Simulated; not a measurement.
# Nudged elastic band of GeH₄ClOF

System: GeH₄ClOF.
Method: RKS PBE/def2-SVP.

It belongs to a series of runs on one base structure; here: band between the two ends.

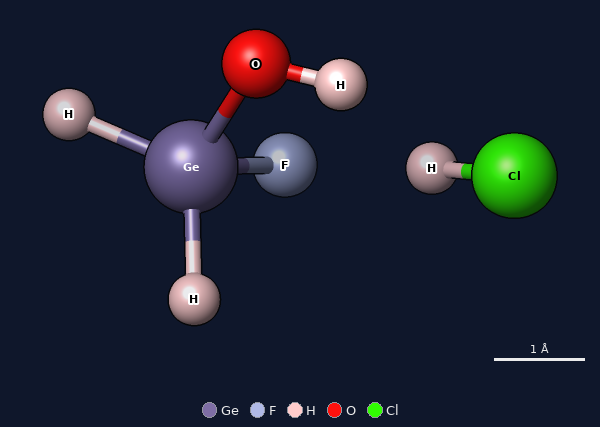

Figure 1. The starting structure (ball-and-stick view, seen at a tilt). Sticks mark near contacts.

Input
```yaml
crystal:
  periodic: [false, false, false]
  atoms:
    - { symbol: Ge, position_ang: [-0.120768, 0.234685, -0.120719] }
    - { symbol: F, position_ang: [0.199909, 0.16697, 1.649524] }
    - { symbol: H, position_ang: [1.290783, 0.211856, -0.753416] }
    - { symbol: H, position_ang: [-0.992011, 1.480768, -0.359564] }
    - { symbol: O, position_ang: [-1.123911, -1.179794, -0.489863] }
    - { symbol: H, position_ang: [-0.676938, -1.99276, -0.164363] }
    - { symbol: Cl, position_ang: [0.844918, -2.784795, 1.602024] }
    - { symbol: H, position_ang: [0.595718, -1.52993, 1.937177] }
basis:
  gaussian: { orbitals: def2-SVP }
hamiltonian:
  xc: pbe
neb:
  order_check: false
  images: 7
  f_tol: 0.03
  max_iterations: 60
  final_atoms:
    - { symbol: Ge, position_ang: [0.27901063, -0.34475564, -0.28879836] }
    - { symbol: F, position_ang: [-0.58716711, -0.23964545, 2.73012493] }
    - { symbol: H, position_ang: [1.09151452, -0.3085299, -1.60897528] }
    - { symbol: H, position_ang: [-0.01054524, 0.99853524, 0.39110683] }
    - { symbol: O, position_ang: [-1.28749627, -1.1648284, -0.5140487] }
    - { symbol: H, position_ang: [-1.18449104, -1.99062781, -1.02439269] }
    - { symbol: Cl, position_ang: [1.55927759, -1.55172332, 1.07086338] }
    - { symbol: H, position_ang: [0.15759692, -0.79142472, 2.54491989] }
  initial_path:
    images:
      - { positions_ang: [[-0.120768, 0.234685, -0.120719], [0.199909, 0.16697, 1.649524], [1.290783, 0.211856, -0.753416], [-0.992011, 1.480768, -0.359564], [-1.123911, -1.179794, -0.489863], [-0.676938, -1.99276, -0.164363], [0.844918, -2.784795, 1.602024], [0.595718, -1.52993, 1.937177]] }
      - { positions_ang: [[-0.09582812, 0.17738098, -0.08810576], [0.15818723, 0.11965252, 1.74684919], [1.32463045, 0.16759443, -0.7012698], [-0.93981385, 1.42706031, -0.38696081], [-1.05506425, -1.24563898, -0.51182734], [-0.82656027, -1.97613791, -0.07332678], [0.87622065, -2.63623263, 1.38857921], [0.57592817, -1.42667872, 1.92686209]] }
      - { positions_ang: [[-0.07088824, 0.12007696, -0.05549253], [0.11646546, 0.07233504, 1.84417439], [1.3584779, 0.12333286, -0.64912359], [-0.88761671, 1.37335262, -0.41435762], [-0.9862175, -1.31148395, -0.53379168], [-0.97618254, -1.95951583, 0.01770944], [0.9075233, -2.48767026, 1.17513442], [0.55613834, -1.32342744, 1.91654717]] }
      - { positions_ang: [[-0.04594836, 0.06277294, -0.02287929], [0.07474369, 0.02501756, 1.94149958], [1.39232534, 0.07907129, -0.59697739], [-0.83541956, 1.31964493, -0.44175443], [-0.91737076, -1.37732893, -0.55575602], [-1.12580481, -1.94289374, 0.10874566], [0.93882594, -2.33910789, 0.96168963], [0.53634851, -1.22017616, 1.90623226]] }
      - { positions_ang: [[-0.02100848, 0.00546892, 0.00973394], [0.03302192, -0.02229993, 2.03882478], [1.42617279, 0.03480972, -0.54483119], [-0.78322241, 1.26593724, -0.46915123], [-0.84852401, -1.4431739, -0.57772036], [-1.27542708, -1.92627165, 0.19978188], [0.97012859, -2.19054552, 0.74824483], [0.51655867, -1.11692488, 1.89591735]] }
      - { positions_ang: [[0.0539963, -0.08208722, -0.06489913], [-0.12202534, -0.07663631, 2.21164981], [1.34250823, -0.05102518, -0.81086721], [-0.59005312, 1.19908674, -0.25408672], [-0.95826707, -1.37358753, -0.56180245], [-1.25269307, -1.94236069, -0.10626176], [1.11741584, -2.03083997, 0.82889947], [0.42681824, -1.03554984, 2.05816798]] }
      - { positions_ang: [[0.12900108, -0.16964336, -0.13953221], [-0.2770726, -0.13097269, 2.38447485], [1.25884366, -0.13686009, -1.07690323], [-0.39688382, 1.13223624, -0.0390222], [-1.06801014, -1.30400115, -0.54588453], [-1.22995906, -1.95844973, -0.4123054], [1.26470309, -1.87113442, 0.90955411], [0.3370778, -0.9541748, 2.22041862]] }
      - { positions_ang: [[0.20400585, -0.2571995, -0.21416528], [-0.43211985, -0.18530907, 2.55729989], [1.17517909, -0.22269499, -1.34293926], [-0.20371453, 1.06538574, 0.17604231], [-1.17775321, -1.23441478, -0.52996662], [-1.20722505, -1.97453877, -0.71834905], [1.41199034, -1.71142887, 0.99020874], [0.24733736, -0.87279976, 2.38266926]] }
      - { positions_ang: [[0.27901063, -0.34475564, -0.28879836], [-0.58716711, -0.23964545, 2.73012493], [1.09151452, -0.3085299, -1.60897528], [-0.01054524, 0.99853524, 0.39110683], [-1.28749627, -1.1648284, -0.5140487], [-1.18449104, -1.99062781, -1.02439269], [1.55927759, -1.55172332, 1.07086338], [0.15759692, -0.79142472, 2.54491989]] }
```

Launch command:
```bash
dft run input.yaml --threads 2 --pin off --max-ram 3072MiB --backend cpu --events-out ev --progress --plain --runs-dir out
```

Output
```
Engine: dft, aarch64-unknown-linux-gnu
Functional definition: PBE
  parameter kappa = 0.804
  parameter beta = 0.06672455060314922
  exchange = pbe_x(kappa = kappa, mu = beta*pi^2/3)
  correlation = pbe_c(beta = beta)
1069 factors; their error is unknown
mean field evaluation 1: about -73831.5570 eV, gradient 6.4e1 eV
mean field evaluation 2: about -73780.7594 eV, gradient 1.6e2 eV
mean field evaluation 4: about -73837.7941 eV, gradient 1.8e1 eV
mean field evaluation 8: about -73838.2955 eV, gradient 2.7e-1 eV
mean field evaluation 16: about -73838.2345 eV, gradient 6.2e-5 eV
mean field -73838.23451448 eV, -2713.5050690541 hartree, gradient 6.2e-5 eV, S^2 0.000000; 0 other end points of the search recorded, 0 dependent functions left out
the calculation of the forces begins
reference -73838.23454637 eV, -2713.5050702262 hartree; 35, 35 occupied and 63, 63 virtual orbitals, 1069 factors
1069 factors; their error is unknown
mean field evaluation 32: about -73838.0794 eV, gradient 3.4e-4 eV
mean field -73838.07942162 eV, -2713.4993694969 hartree, gradient 7.3e-5 eV, S^2 0.000000; 0 other end points of the search recorded, 0 dependent functions left out
[... from here on the field's lines of each further geometry are left out, up to the last ...]
NEB iter   1: max|band force component| = 4.071e1 eV/Å  barrier→ = 5.7669 eV  barrier← = 5.6118 eV  Δτ_max = 0.2000 Å  (237 SCF iters)
NEB iter   2: max|band force component| = 2.964e0 eV/Å  barrier→ = 1.4787 eV  barrier← = 1.3236 eV  Δτ_max = 0.2000 Å  (224 SCF iters)
NEB iter   3: max|band force component| = 1.897e0 eV/Å  barrier→ = 1.1044 eV  barrier← = 0.9493 eV  Δτ_max = 0.2000 Å  (214 SCF iters)
NEB iter   4: max|band force component| = 1.017e0 eV/Å  barrier→ = 0.9898 eV  barrier← = 0.8347 eV  Δτ_max = 0.2000 Å  (213 SCF iters)
NEB iter   5: max|band force component| = 2.651e0 eV/Å  barrier→ = 1.2170 eV  barrier← = 1.0619 eV  Δτ_max = 0.1002 Å  (197 SCF iters)
NEB iter   6: max|band force component| = 9.801e-1 eV/Å  barrier→ = 0.9804 eV  barrier← = 0.8253 eV  Δτ_max = 0.1919 Å  (197 SCF iters)
NEB iter   7: max|band force component| = 5.738e-1 eV/Å  barrier→ = 0.8869 eV  barrier← = 0.7318 eV  Δτ_max = 0.0936 Å  (207 SCF iters)
NEB iter   8: max|band force component| = 5.997e-1 eV/Å  barrier→ = 0.8469 eV  barrier← = 0.6918 eV  Δτ_max = 0.0471 Å  (194 SCF iters)
NEB iter   9: max|band force component| = 3.906e-1 eV/Å  barrier→ = 0.8265 eV  barrier← = 0.6714 eV  CI = image 4  Δτ_max = 0.0468 Å  (182 SCF iters)
NEB iter  10: max|band force component| = 1.851e-1 eV/Å  barrier→ = 0.8139 eV  barrier← = 0.6588 eV  CI = image 4  Δτ_max = 0.0937 Å  (182 SCF iters)
NEB iter  11: max|band force component| = 2.609e-1 eV/Å  barrier→ = 0.7988 eV  barrier← = 0.6437 eV  CI = image 4  Δτ_max = 0.0468 Å  (186 SCF iters)
NEB iter  12: max|band force component| = 1.728e-1 eV/Å  barrier→ = 0.7919 eV  barrier← = 0.6368 eV  CI = image 4  Δτ_max = 0.0468 Å  (185 SCF iters)
NEB iter  13: max|band force component| = 1.847e-1 eV/Å  barrier→ = 0.7831 eV  barrier← = 0.6280 eV  CI = image 4  Δτ_max = 0.0468 Å  (180 SCF iters)
NEB iter  14: max|band force component| = 1.887e-1 eV/Å  barrier→ = 0.7761 eV  barrier← = 0.6210 eV  CI = image 4  Δτ_max = 0.0468 Å  (186 SCF iters)
NEB iter  15: max|band force component| = 1.337e-1 eV/Å  barrier→ = 0.7695 eV  barrier← = 0.6144 eV  CI = image 4  Δτ_max = 0.0468 Å  (184 SCF iters)
NEB iter  16: max|band force component| = 1.261e-1 eV/Å  barrier→ = 0.7643 eV  barrier← = 0.6093 eV  CI = image 4  Δτ_max = 0.0933 Å  (187 SCF iters)
NEB iter  17: max|band force component| = 1.083e-1 eV/Å  barrier→ = 0.7586 eV  barrier← = 0.6035 eV  CI = image 4  Δτ_max = 0.0932 Å  (185 SCF iters)
NEB iter  18: max|band force component| = 1.472e-1 eV/Å  barrier→ = 0.7579 eV  barrier← = 0.6028 eV  CI = image 4  Δτ_max = 0.0467 Å  (183 SCF iters)
NEB iter  19: max|band force component| = 1.111e-1 eV/Å  barrier→ = 0.7582 eV  barrier← = 0.6031 eV  CI = image 4  Δτ_max = 0.0467 Å  (186 SCF iters)
NEB iter  20: max|band force component| = 1.067e-1 eV/Å  barrier→ = 0.7578 eV  barrier← = 0.6027 eV  CI = image 4  Δτ_max = 0.0467 Å  (182 SCF iters)
NEB iter  21: max|band force component| = 8.652e-2 eV/Å  barrier→ = 0.7574 eV  barrier← = 0.6023 eV  CI = image 4  Δτ_max = 0.0932 Å  (179 SCF iters)
NEB iter  22: max|band force component| = 7.724e-2 eV/Å  barrier→ = 0.7573 eV  barrier← = 0.6022 eV  CI = image 4  Δτ_max = 0.0933 Å  (178 SCF iters)
NEB iter  23: max|band force component| = 7.398e-2 eV/Å  barrier→ = 0.7573 eV  barrier← = 0.6022 eV  CI = image 4  Δτ_max = 0.0932 Å  (160 SCF iters)
NEB iter  24: max|band force component| = 6.720e-2 eV/Å  barrier→ = 0.7573 eV  barrier← = 0.6022 eV  CI = image 4  Δτ_max = 0.0933 Å  (160 SCF iters)
NEB iter  25: max|band force component| = 6.667e-2 eV/Å  barrier→ = 0.7572 eV  barrier← = 0.6021 eV  CI = image 4  Δτ_max = 0.0930 Å  (155 SCF iters)
NEB iter  26: max|band force component| = 6.573e-2 eV/Å  barrier→ = 0.7572 eV  barrier← = 0.6021 eV  CI = image 4  Δτ_max = 0.0469 Å  (155 SCF iters)
NEB iter  27: max|band force component| = 5.254e-2 eV/Å  barrier→ = 0.7572 eV  barrier← = 0.6021 eV  CI = image 4  Δτ_max = 0.0467 Å  (152 SCF iters)
NEB iter  28: max|band force component| = 3.183e-2 eV/Å  barrier→ = 0.7572 eV  barrier← = 0.6021 eV  CI = image 4  Δτ_max = 0.0467 Å  (151 SCF iters)
the calculation of the forces begins
reference -73838.04969016 eV, -2713.4982768856 hartree; 35, 35 occupied and 63, 63 virtual orbitals, 1069 factors
1069 factors; their error is unknown
mean field evaluation 1440: about -73837.4773 eV, gradient 3.0e-3 eV
mean field -73837.47729425 eV, -2713.4772417240 hartree, gradient 6.1e-5 eV, S^2 0.000000; 1 other end points of the search recorded, 0 dependent functions left out
the calculation of the forces begins
reference -73837.47732505 eV, -2713.4772428560 hartree; 35, 35 occupied and 63, 63 virtual orbitals, 1069 factors
NEB iter  29: max|band force component| = 2.679e-2 eV/Å  barrier→ = 0.7572 eV  barrier← = 0.6021 eV  CI = image 4  Δτ_max = 0.0000 Å  (343 SCF iters)
```

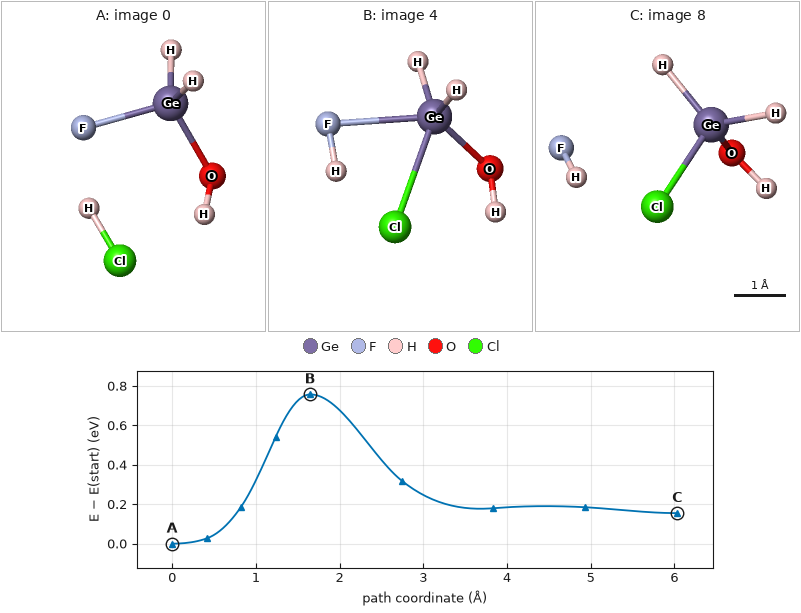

Figure 2. Images of the last band (counted from 0; ball-and-stick, seen at a tilt) above the energy along the path; the line is a cubic interpolation that uses the forces. The highest image is number 4, 0.757 eV above the start and 0.602 eV above the end (the climbing image); the end lies 0.155 eV above the start. The path is 6.03 Å long. The band converged in 29 iterations.

```
Total energy: -73837.47732505 eV, -2713.4772428560 hartree
Atom 0 at    -0.042630    -0.181740    -0.036747 Å, force    -0.001732     0.000009     0.000280 eV/Å
Atom 1 at     0.366576     0.223247     1.994864 Å, force    -0.000682     0.000126    -0.000476 eV/Å
Atom 2 at     1.337361    -0.079131    -0.721536 Å, force     0.000555    -0.000560     0.000512 eV/Å
Atom 3 at    -0.842435     1.139304     0.039956 Å, force    -0.000015     0.000089    -0.000243 eV/Å
Atom 4 at    -1.292624    -1.260143    -0.706175 Å, force     0.000204     0.000987    -0.000698 eV/Å
Atom 5 at    -0.999539    -2.188123    -0.595240 Å, force    -0.000346     0.000083     0.000311 eV/Å
Atom 6 at     0.834546    -2.252885     1.248231 Å, force     0.001106     0.000044     0.000769 eV/Å
Atom 7 at     0.656445    -0.793528     2.077445 Å, force     0.000911    -0.000779    -0.000455 eV/Å
Dipole moment:     0.089954     0.179768    -0.151600 e Å
this run last wrote the band of iteration 29 to [file]
```

The last band as extended XYZ (Å, eV, eV/Å)
```
8
Properties=species:S:1:pos:R:3:forces:R:3 image=0 energy=-73838.23451
Ge   -0.1208    0.2347   -0.1207    0.0033   0.0018  -0.0003
F     0.1999    0.1670    1.6495    0.0053  -0.0024  -0.0033
H     1.2908    0.2119   -0.7534   -0.0023   0.0030   0.0020
H    -0.9920    1.4808   -0.3596   -0.0046   0.0007  -0.0002
O    -1.1239   -1.1798   -0.4899    0.0036   0.0087   0.0010
H    -0.6769   -1.9928   -0.1644    0.0000  -0.0153  -0.0003
Cl    0.8449   -2.7848    1.6020   -0.0046  -0.0043  -0.0019
H     0.5957   -1.5299    1.9372   -0.0007   0.0078   0.0029
8
Properties=species:S:1:pos:R:3:forces:R:3 image=1 energy=-73838.20783
Ge   -0.1273    0.1733   -0.0805   -0.0129   0.0420  -0.0177
F     0.1255    0.1692    1.7073   -0.0237  -0.0104  -0.0261
H     1.2989    0.0341   -0.6593   -0.0094   0.0406  -0.0093
H    -0.9162    1.4665   -0.3318   -0.0108   0.0407  -0.0618
O    -1.2185   -1.1605   -0.5032    0.0106   0.0079   0.0261
H    -0.7945   -2.0233   -0.3097    0.0370   0.0256   0.0772
Cl    0.9897   -2.6377    1.5385    0.0152  -0.0710   0.0224
H     0.6602   -1.4146    1.9394   -0.0059  -0.0754  -0.0108
8
Properties=species:S:1:pos:R:3:forces:R:3 image=2 energy=-73838.04669
Ge   -0.1041    0.0718   -0.0439   -0.0614   0.1905  -0.0404
F     0.2022    0.2029    1.7590   -0.1344  -0.0179  -0.1471
H     1.3044   -0.0685   -0.6627   -0.0407   0.0360   0.0254
H    -0.9000    1.3676   -0.1888   -0.0518   0.1854  -0.2145
O    -1.2598   -1.1845   -0.5409    0.0130   0.0496   0.1367
H    -0.8938   -2.0893   -0.4646    0.1092   0.0840   0.1435
Cl    0.9707   -2.4654    1.4846    0.1305  -0.2177   0.1510
H     0.6981   -1.2276    1.9580    0.0355  -0.3099  -0.0546
8
Properties=species:S:1:pos:R:3:forces:R:3 image=3 energy=-73837.69272
Ge   -0.0689   -0.0525   -0.0205   -0.0699   0.3053   0.0402
F     0.2986    0.2215    1.8464   -0.1853  -0.0073  -0.3423
H     1.3210   -0.0952   -0.6923   -0.0418  -0.0073   0.0804
H    -0.8728    1.2460   -0.0538   -0.1020   0.2388  -0.2151
O    -1.2766   -1.2220   -0.6157    0.0557   0.0746   0.2024
H    -0.9690   -2.1485   -0.5414    0.1051   0.0817   0.1122
Cl    0.8969   -2.3208    1.3888    0.1705  -0.1504   0.3268
H     0.6885   -1.0215    1.9892    0.0678  -0.5354  -0.2045
8
Properties=species:S:1:pos:R:3:forces:R:3 image=4 energy=-73837.47729
Ge   -0.0426   -0.1817   -0.0367   -0.0017   0.0000   0.0003
F     0.3666    0.2232    1.9949   -0.0007   0.0001  -0.0005
H     1.3374   -0.0791   -0.7215    0.0006  -0.0006   0.0005
H    -0.8424    1.1393    0.0400    0.0000   0.0001  -0.0002
O    -1.2926   -1.2601   -0.7062    0.0002   0.0010  -0.0007
H    -0.9995   -2.1881   -0.5952   -0.0003   0.0001   0.0003
Cl    0.8345   -2.2529    1.2482    0.0011   0.0000   0.0008
H     0.6564   -0.7935    2.0774    0.0009  -0.0008  -0.0005
8
Properties=species:S:1:pos:R:3:forces:R:3 image=5 energy=-73837.91522
Ge   -0.0535   -0.4035   -0.1214   -0.0297  -0.0964  -0.0541
F     0.6229    0.4458    2.3897    0.1269   0.1173   0.1406
H     1.2922   -0.0527   -0.8008   -0.0210  -0.0197  -0.0524
H    -0.8632    0.7991    0.3951    0.0009  -0.1298   0.1262
O    -1.2361   -1.3009   -1.1171    0.0154   0.0074  -0.1310
H    -1.0207   -2.2512   -1.0597   -0.0340  -0.0475  -0.1530
Cl    0.5773   -2.1236    1.2199   -0.0981   0.0554   0.0018
H     0.6988   -0.5060    2.3951    0.0396   0.1133   0.1218
8
Properties=species:S:1:pos:R:3:forces:R:3 image=6 energy=-73838.05453
Ge   -0.0114   -0.5516   -0.2134    0.0087  -0.0082   0.0204
F     0.4441    0.5597    2.8861    0.0078  -0.0007  -0.0119
H     1.1666   -0.1907   -1.1521    0.0024   0.0119   0.0224
H    -0.6711    0.5657    0.6000   -0.0228   0.0140  -0.0064
O    -1.3387   -1.3614   -1.0896   -0.0147   0.0000  -0.0082
H    -1.0204   -2.0732   -1.6758    0.0160  -0.0014   0.0055
Cl    0.8545   -1.9874    1.2447   -0.0115  -0.0206  -0.0017
H     0.5941   -0.3540    2.7008    0.0140   0.0049  -0.0201
8
Properties=species:S:1:pos:R:3:forces:R:3 image=7 energy=-73838.04966
Ge    0.1504   -0.4469   -0.2870    0.0004   0.0059   0.0089
F    -0.1437    0.1805    2.9714   -0.0116  -0.0082   0.0047
H     1.1438   -0.1990   -1.4496    0.0020  -0.0061  -0.0054
H    -0.3293    0.7580    0.5292    0.0084   0.0069  -0.0073
O    -1.3226   -1.2889   -0.8385   -0.0075   0.0010   0.0052
H    -1.1145   -2.0624   -1.3959    0.0004  -0.0006   0.0053
Cl    1.2586   -1.7843    1.0981    0.0124   0.0004  -0.0063
H     0.3750   -0.5500    2.6731   -0.0046   0.0007  -0.0052
8
Properties=species:S:1:pos:R:3:forces:R:3 image=8 energy=-73838.07942
Ge    0.2790   -0.3448   -0.2888   -0.0156   0.0101   0.0042
F    -0.5872   -0.2396    2.7301    0.0053   0.0008   0.0104
H     1.0915   -0.3085   -1.6090    0.0045  -0.0061   0.0053
H    -0.0105    0.9985    0.3911    0.0016  -0.0063  -0.0023
O    -1.2875   -1.1648   -0.5140    0.0200  -0.0104  -0.0099
H    -1.1845   -1.9906   -1.0244   -0.0084   0.0097   0.0102
Cl    1.5593   -1.5517    1.0709    0.0016   0.0031  -0.0067
H     0.1576   -0.7914    2.5449   -0.0090  -0.0009  -0.0114
```

Summary

- outcome: converged
- highest image above the start: 0.757 eV
- highest image above the end: 0.602 eV
- hardware: 2 threads of Arm Neoverse V2, 24 GiB of memory available, shared host
- wall time: 4.7 min (CPU time 9.1 min)
- peak memory: 0.15 GiB

Remarks

Whether the highest image is a saddle point, and of what order, was not checked.
